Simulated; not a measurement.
# SiC (F-43m): C_i (6-fold void), q = 0, part 2 of 2

Aim: the structure, spin and electronic states of C_i (6-fold void) in SiC (F-43m) with charge 0. The model is a cell of 54 host atoms with 1 C put in.

Plane-wave PAW DFT, r2SCAN; relaxation and single points of a defect supercell.

So far: Starting point; Geometry, r2SCAN.

### Step 2. Geometry, r2SCAN (continued)

Level of this step: plane-wave PAW DFT, r2SCAN; relaxation of all atoms of a defect supercell; PAW set soft_1.

The steps of the relaxation:

| step | energy less that of the first step (eV) | largest force component (eV/Å) |
| --- | --- | --- |
| 1 | 0.0000 | 6.2137 |
| 2 | -2.3314 | 3.4720 |
| 3 | -3.7729 | 1.0651 |
| 4 | -3.9776 | 3.0240 |
| 5 | -4.7810 | 1.7066 |
| 6 | -5.2852 | 1.8062 |
| 7 | -5.6997 | 1.0634 |
| 8 | -5.8914 | 0.4570 |
| 9 | -5.9122 | 0.1230 |
| 10 | -5.9049 | 0.1635 |
| 11 | -5.9198 | 0.1142 |
| 12 | -5.9188 | 0.1932 |
| 13 | -5.9204 | 0.0570 |
| 14 | -5.9195 | 0.0632 |
| 15 | -5.9210 | 0.0176 |

Relaxation steps 10, 12, 14 were tried and not accepted.

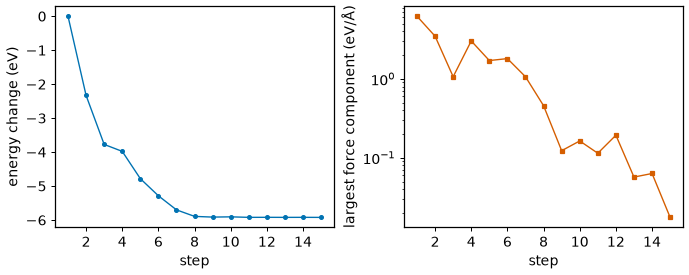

Energy and largest force along the relaxation.

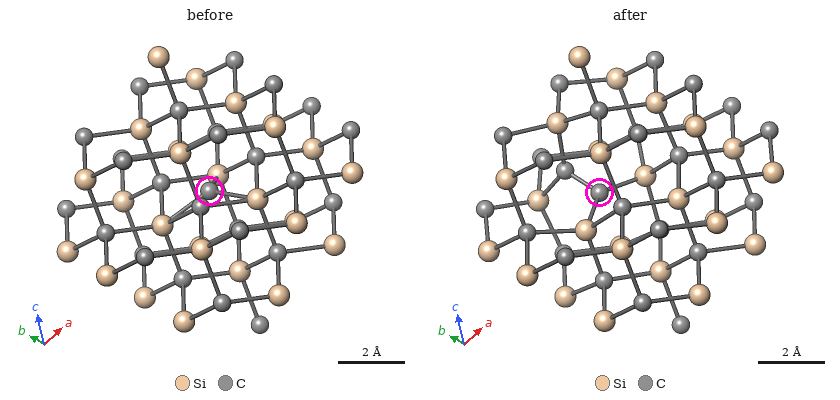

Before and after: the atoms that start within 5 Å of the centre. C55, which moves most, is ringed if it is among them.

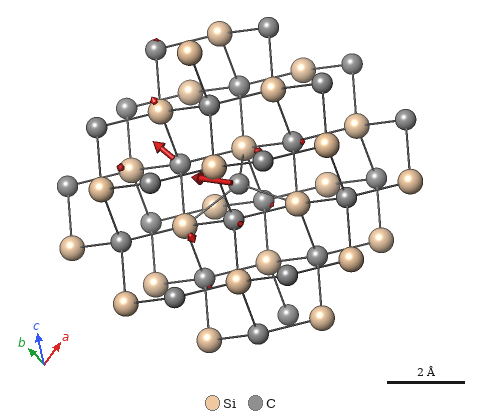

Displacements in the relaxation from the typed sites near the centre, exaggerated, the mean shift taken out; the longest in the cell stands for 1.17 Å.

The atoms that moved most (Å, from the sites as typed, ahead of the random displacement, the mean shift of all atoms taken out):

| atom | dx | dy | dz | length |
| --- | --- | --- | --- | --- |
| C55 | 0.927 | -0.525 | 0.473 | 1.166 |
| C12 | 0.649 | 0.055 | 0.062 | 0.654 |
| Si11 | -0.225 | -0.084 | -0.110 | 0.264 |
| Si29 | -0.216 | 0.083 | 0.048 | 0.236 |
| Si17 | 0.164 | -0.072 | 0.088 | 0.200 |
| Si7 | 0.160 | 0.095 | -0.071 | 0.199 |
| C6 | -0.092 | 0.014 | -0.061 | 0.111 |
| C24 | -0.088 | 0.063 | -0.021 | 0.111 |

The largest force component ends at 0.0176 eV/Å, within the tolerance of 0.02 eV/Å. The energy fell by 5.92 eV, counted from the randomly displaced start.

Neighbours of C55 at the end:

| atom | distance (Å) |
| --- | --- |
| C12 | 1.362 |
| Si11 | 1.750 |
| Si29 | 1.774 |
| Si7 | 2.523 |
| Si17 | 2.607 |
| C6 | 2.673 |
| C24 | 2.716 |
| C10 | 2.722 |
| C28 | 2.757 |

Among the bonds that opened: C12–Si11 1.89 to 2.64 Å.

Among the atoms that came to bonding distance: C12–C55 1.36 Å (from 1.81).

### Step 3. Levels and charges at this geometry

This run also reports how far each state near the gap is spread, and the spin density at the nuclei.

Input file q0_M2.point/input.yaml:

```yaml
crystal:
  checkpoint: "../q0_M2.relax.run"
  host: checkpoint
basis:
  ecutwfc: 500
  xc_grid: 2
hamiltonian:
  xc: r2scan
  pseudopotentials: { kind: paw, paw: { folder: soft_1 } }
kpoints:
  mp_grid: { grid: [2, 2, 2], shift: [0.5, 0.5, 0.5] }
magnetization:
  spin_polarized: true
  initial_magnetization: 2
  spin_locking: { lock_magnetization: hard }
scf:
  occupations: { method: fixed }
  max_iter: 60
output:
  forces: true
  eigenvalues: true
  charged_corrections:
    epsilon: 7.06
    static_epsilon: 10.43
    defect_position: [0.208333, 0.208333, 0.708333]
  eigenstates: { localisation: true }
  populations: true
  efg: {}
  band_densities: [{ bands: [v1, v1] }, { bands: [c1, c1] }]
  write_density: true
  write_potential: true
  volumetric_format: npy
checkpoint:
  read: "../q0_M2.relax.run"
  write: "../q0_M2.point.run"
  compress: false
  write_wavefunctions: false
  write_every: 100000
```

On the command line:

```
$ dft run input.yaml --threads 4 --pin off --max-ram 7536MiB --backend cpu --events-out ev --progress --plain --runs-dir out
```

Numbers of over 12 decimals in the logs are rounded to 6 here.

The log of the run:

```text
[...]
crystal.checkpoint: the structure is that of <dir>, a `relax` run, at its step 15: its result, under r2scan at a charge of 0 e; 55 atoms read, 0 with a starting moment; crystal.structure_sha256 for this input is
[...]
Crystal: 55 atoms, lattice volume = 558.142 Å³
Basis set: ecut = 500 eV, 14163 PW (Γ), exchange–correlation on 144×144×144 points (8 copies of the dense FFT grid, shifted against one another)
Bands: 166, of which v1, the nominal top of the filled ones, is band 110 counted from 1 (109 counted from 0)
Symmetry: 1 space group operations
[...]
k-points: 4 of 8 (time reversal used)
[...]
Stability of the state it starts from, as read at its close in the collinear treatment: not read, because the mixer in use, unlike msr1, does not test its closes by its own steps (another_mixer); its run was given moments
Starting moments: Σ|m| = 2 μB on 55 of 55 sites; this step starts from the density that it was given
[...]
SCF iter   1: F=—  HF=-24310.476417 eV  |F-HF|=—  |Δ(HF+E_count)|=         —  Δρ=9.05e-7 (↑9.05e-7 ↓8.95e-7)  dr2=1.30e-8  dr2_τ=8.27e-11  dr2_m=1.39e-11  M=2.000 μB ∫|m|=2.095 μB  β_m=1.20  ethr=1.86e-11  ⟨swp⟩=3.2  Hψ=3106  notcnv=0
[...]
SCF iter   2: F=-24310.476417 eV  HF=-24310.476417 eV  |F-HF|=5.08e-9  |Δ(HF+E_count)|=   4.04e-9  Δρ=6.82e-7 (↑6.76e-7 ↓6.82e-7)  dr2=7.06e-9  dr2_τ=4.48e-11  dr2_m=2.52e-12  M=2.000 μB ∫|m|=2.095 μB  ethr=5.89e-12  ⟨swp⟩=7.0  Hψ=6266  notcnv=0
SCF 1 converged in 2 iterations: F = -24310.476417 eV  dr2 = 7.06e-9
[...]
this state was not tested for a lower state beside it, because the mixer in use, unlike msr1, does not test its closes by its own steps (another_mixer; see scf.mixing.algorithm and scf.lower_state_search)
SCF converged after 2 iterations
Magnetization: 2.0000 μB (111.0000 up, 109.0000 down)
Absolute magnetization: 2.0952 μB (∫|ρ↑−ρ↓|, with the PAW one-centre terms)
[...]
Per-site moments (μB) at R_I (Å): [(0.000504744, 0.775971), (0.000778173, 0.778414), (0.000859085, 0.776896), [... 52 left out ...]
Free energy (F): -24310.476417 eV
[...]
Internal energy: -24310.476417 eV  (E = F + TS)
E sigma→0 (E₀):  -24310.476417 eV
Fermi energy:    11.300954 (↑ 11.300954, ↓ 9.346317) eV
[...]
--- Forces (eV/Å), atoms counted from 1 ---
  atom   1  Si     0.00212177     0.00704929    -0.00304675
  atom   2  C     -0.00109115    -0.00358457     0.00464194
  [... 3 atoms left out ...]
  atom   6  C     -0.00264258     0.00185372    -0.01018440
  [... 4 atoms left out ...]
  atom  11  Si    -0.00842695    -0.01300720    -0.01122832
  atom  12  C      0.00359316     0.01745945    -0.00871026
  [... 6 atoms left out ...]
  atom  19  Si    -0.00212152    -0.00093207     0.00275914
  [... 3 atoms left out ...]
  atom  23  Si    -0.00236279     0.00742304     0.00050032
  atom  24  C      0.00259392     0.00312920     0.00288152
  [... 4 atoms left out ...]
  atom  29  Si     0.00435914     0.00606067    -0.00095000
  [... 25 atoms left out ...]
  atom  55  C     -0.00354272     0.00809270     0.01280951
  max |Σ_I F_I| component: 7.44e-3 eV/Å
--- PAW observables at the nuclei: V_zz in 10²¹ V/m², potentials from the cell's mean, atoms counted from 1 ---
  atom   1  Si V_zz =    -0.242602   η = 0.8504   by run symmetry: allowed
            electrostatic potential = -1361.573222 V   contact ρ = 12850.768650 e/Å³   contact ρ_s (e/Å³): all electrons +0.045375, valence +0.045086
  atom   2  C  V_zz =    +0.235367   η = 0.8500   by run symmetry: allowed
[...]
atom   6  C  V_zz =    -1.179788   η = 0.3688   by run symmetry: allowed
[...]
atom  11  Si V_zz =    +2.117639   η = 0.2961   by run symmetry: allowed
[...]
atom  12  C  V_zz =    +2.568365   η = 0.2680   by run symmetry: allowed
[...]
atom  19  Si V_zz =    -0.231768   η = 0.6265   by run symmetry: allowed
[...]
atom  23  Si V_zz =    +0.333636   η = 0.7938   by run symmetry: allowed
[...]
atom  24  C  V_zz =    -1.003991   η = 0.3212   by run symmetry: allowed
[...]
atom  29  Si V_zz =    +2.894447   η = 0.0571   by run symmetry: allowed
[...]
atom  55  C  V_zz =    +2.066908   η = 0.4342   by run symmetry: allowed
[...]
--- Band table (eV; the first three rows and the last of 8) ---
[...]
[... further k-points left out ...]
--- Löwdin populations: 55 sites ---
  site symbol       q [e]    m [muB]
     0     Si      2.9425     0.0014
     1      C      4.9666     0.0015
  [... 3 atoms left out ...]
     5      C      4.9780     0.0354
  [... 4 atoms left out ...]
    10     Si      2.9062     0.0225
    11      C      4.5508     0.7156
  [... 6 atoms left out ...]
    18     Si      2.9428     0.0033
  [... 3 atoms left out ...]
    22     Si      2.9329     0.0028
    23      C      4.9781     0.0321
  [... 4 atoms left out ...]
    28     Si      2.8913     0.0001
  [... 25 atoms left out ...]
    54      C      4.5623     0.7495
  spilling = 0.010463 (of n_electrons = 220.000000)
--- Band densities, each state counted as filled ---
  window                                       electrons  max residual (eV)  cut levels
  bands: [v1, v1]                    1.000000 + 1.000000             1.7e-5           0
  bands: [c1, c1]                    1.000000 + 1.000000             2.8e-5           0
```

It took 53 s on 4 threads of Intel Xeon Platinum 8259CL at 2.50GHz (Skylake/Cascade Lake), shared host; peak memory 2.8 GiB.

States next to the filling edge at the first k-point, on the run's own zero (eigenstates.tsv). The participation number counts the atoms that a state is spread over, of 55; bands count from 0.

| spin | band | energy (eV) | occupation | participation | largest share on | share |
| --- | --- | --- | --- | --- | --- | --- |
| down | 103 | 8.647 | 1.00 | 38.6 | C24 | 0.04 |
| down | 104 | 8.778 | 1.00 | 41.2 | C38 | 0.04 |
| down | 105 | 8.812 | 1.00 | 42.5 | C4 | 0.04 |
| down | 106 | 8.880 | 1.00 | 30.3 | C6 | 0.08 |
| down | 107 | 9.329 | 1.00 | 40.2 | C30 | 0.04 |
| down | 108 | 9.346 | 1.00 | 40.9 | C24 | 0.03 |
| down | 109 | 12.088 | 0.00 | 42.3 | C12 | 0.06 |
| down | 110 | 12.269 | 0.00 | 27.7 | C55 | 0.13 |
| down | 111 | 12.332 | 0.00 | 31.5 | C12 | 0.12 |
| down | 112 | 12.622 | 0.00 | 17.1 | C55 | 0.21 |
| down | 113 | 12.650 | 0.00 | 24.4 | C12 | 0.16 |
| up | 105 | 8.731 | 1.00 | 42.1 | C52 | 0.04 |
| up | 106 | 8.809 | 1.00 | 42.4 | C32 | 0.04 |
| up | 107 | 9.292 | 1.00 | 39.1 | C50 | 0.04 |
| up | 108 | 9.313 | 1.00 | 40.1 | C14 | 0.04 |
| up | 109 | 10.790 | 1.00 | 4.9 | C12 | 0.41 |
| up | 110 | 10.867 | 1.00 | 5.1 | C55 | 0.41 |
| up | 111 | 12.117 | 0.00 | 48.6 | Si11 | 0.04 |
| up | 112 | 12.398 | 0.00 | 49.5 | Si33 | 0.03 |
| up | 113 | 12.470 | 0.00 | 48.8 | Si3 | 0.03 |
| up | 114 | 12.945 | 0.00 | 51.0 | Si21 | 0.03 |
| up | 115 | 13.215 | 0.00 | 47.2 | Si47 | 0.04 |

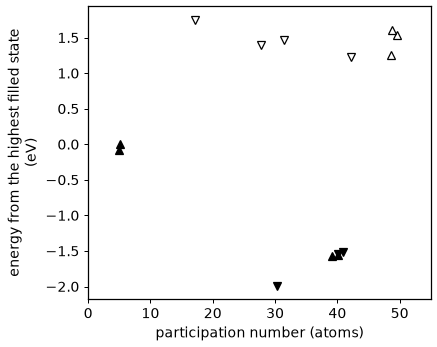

States next to the filling edge at the first k-point: energy against spread. Filled marks are occupied, open marks empty; triangles up and down are the spins.

Under r2SCAN at the first k-point of a 2×2×2 shifted mesh, the highest filled state is spin up, spread over 5 of 55 atoms, and the lowest empty one, 1.22 eV above it, is spin down, spread over 42 of 55 atoms.

Valence electrons by atom (Löwdin), nearest atoms first, with the excess over far atoms of the same element, which can also hold differences between inequivalent host sites (the log counts sites from 0):

| atom | distance from the centre (Å) | electrons | excess |
| --- | --- | --- | --- |
| C55 | 1.17 | 4.562 | -0.412 |
| Si29 | 1.83 | 2.891 | -0.055 |
| Si11 | 1.86 | 2.906 | -0.040 |
| Si23 | 1.87 | 2.933 | -0.013 |
| C6 | 1.88 | 4.978 | 0.004 |
| C24 | 1.89 | 4.978 | 0.004 |
| C12 | 2.42 | 4.551 | -0.423 |
| C2 | 2.81 | 4.967 | -0.008 |

The largest moments in the atoms' spheres: C55 0.25, C12 0.24, C10 0.03, C8 0.03, C6 0.03, C18 0.03 μB.

Contact couplings A = (2/3) μ0 ge μB gN μN ρs / (2S h), for each element's most abundant magnetic isotope:

| atom | isotope | distance from the centre (Å) | contact spin density (e/Å³) | A (MHz) |
| --- | --- | --- | --- | --- |
| Si17 | 29Si | 3.77 | 0.783 | -51.6 |
| Si11 | 29Si | 1.86 | 0.724 | -47.7 |
| Si7 | 29Si | 3.02 | 0.661 | -43.5 |
| C55 | 13C | 1.17 | 0.520 | 43.3 |
| C12 | 13C | 2.42 | 0.507 | 42.2 |
| Si29 | 29Si | 1.83 | 0.599 | -39.4 |
| C10 | 13C | 2.88 | 0.193 | 16.0 |
| C54 | 13C | 4.68 | 0.189 | 15.7 |
| C44 | 13C | 4.22 | 0.177 | 14.7 |
| C24 | 13C | 1.89 | 0.173 | 14.4 |

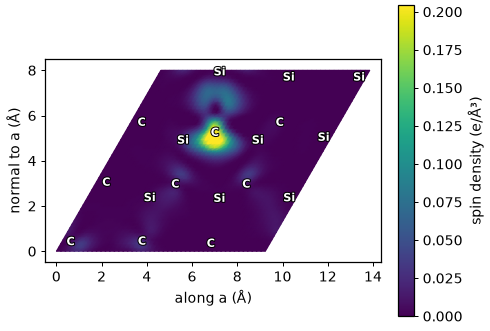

Spin density in the ab plane at fractional z = 0.708, through the centre, with atoms of Si and C within 0.45 Å of it.

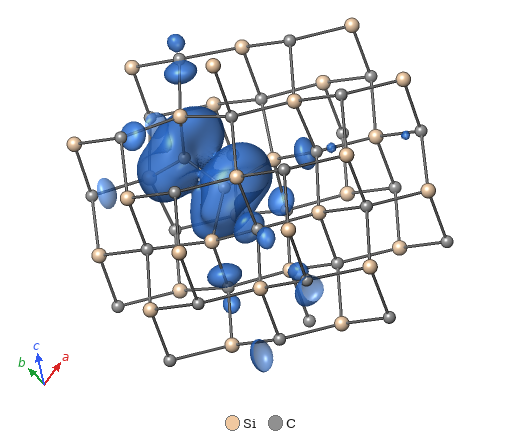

Surface of spin density = 0.021 e/Å³, which holds about 70 % of the integral of its size. Atoms within 5.5 Å of the centre are drawn.

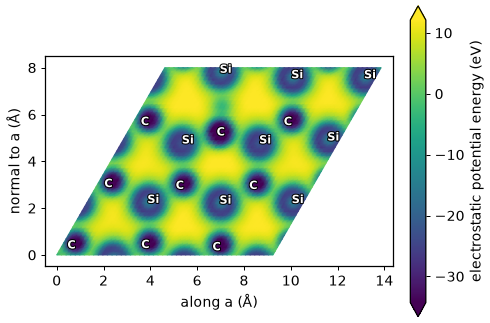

Electrostatic potential energy in the ab plane at fractional z = 0.708, through the centre, with atoms of Si and C within 0.45 Å of it. With pseudopotentials it is smooth inside the atoms' cores, unlike the true potential.

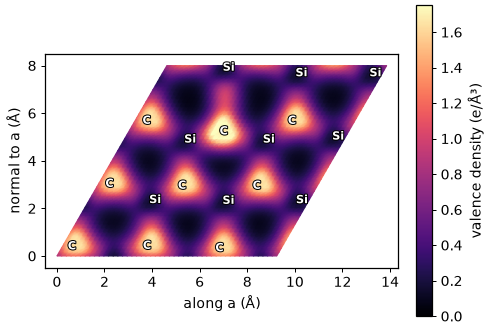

Valence density in the ab plane at fractional z = 0.708, through the centre, with atoms of Si and C within 0.45 Å of it. It is the smooth field of the valence electrons, not physical close to the nuclei.

### Step 4. Outcome

| Property | Result |
| --- | --- |
| charge | 0 |
| total moment | 2.00 μB, locked in the input |
| energy over the lowest state of this charge, uncorrected | 0.04 eV |
| energy gained in the first finished relaxation of this state as set up | 5.92 eV, from the start as set up |
| largest displacement from the places given at the start | 1.17 Å |
| neighbours of C55 | C 1.36, Si 1.75, Si 1.77, Si 2.52, Si 2.61, C 2.67, C 2.72, C 2.72 Å |
| highest filled state at the first k-point | spin up, spread over 5 of 55 atoms |
| lowest empty state at the first k-point | 1.22 eV above it, spin down, spread over 42 of 55 atoms |
| largest contact hyperfine coupling | -52 MHz (29Si, Si17) |

What this shows: At charge 0 the cell relaxes by 5.92 eV from its start (a figure that depends in part on that start) in its first finished relaxation; after the last one (r2SCAN) atoms stand up to 1.17 Å from the places given at the start; at the first k-point the highest filled state is spread over 5 of 55 atoms and the lowest empty one lies 1.22 eV above it. Another run of this charge, with another spin or start, lies 0.04 eV lower under r2SCAN at a 2×2×2 shifted mesh, a margin that sampling or further relaxation can turn. The energy fell by 5.921 eV from the randomly displaced start; against the sites as typed, C55 ends farthest off, by 1.17 Å, once the mean shift is taken out. C55 ends 1.17 Å from where it was put, so the defect's name tells the start alone. What this leaves open: r2SCAN makes the gap too small and tends to spread out bound carriers.

[Logs are printed without paths, hosts, clocks, repeated set-up lines and the standing remarks that a program may print on its own settings, such as how far it seeks lower states.]

[Hosts, paths, dates, database ids (printed as entryN), source tags and the programs' standing remarks are cut or masked in the printed files.]

[A defect's name tells the site on which it was built; relaxed atoms can leave that site.]

[For some hosts the program warned that the k-mesh of the response run may be too coarse for force constants and the static dielectric constant; such warnings are not shown here.]
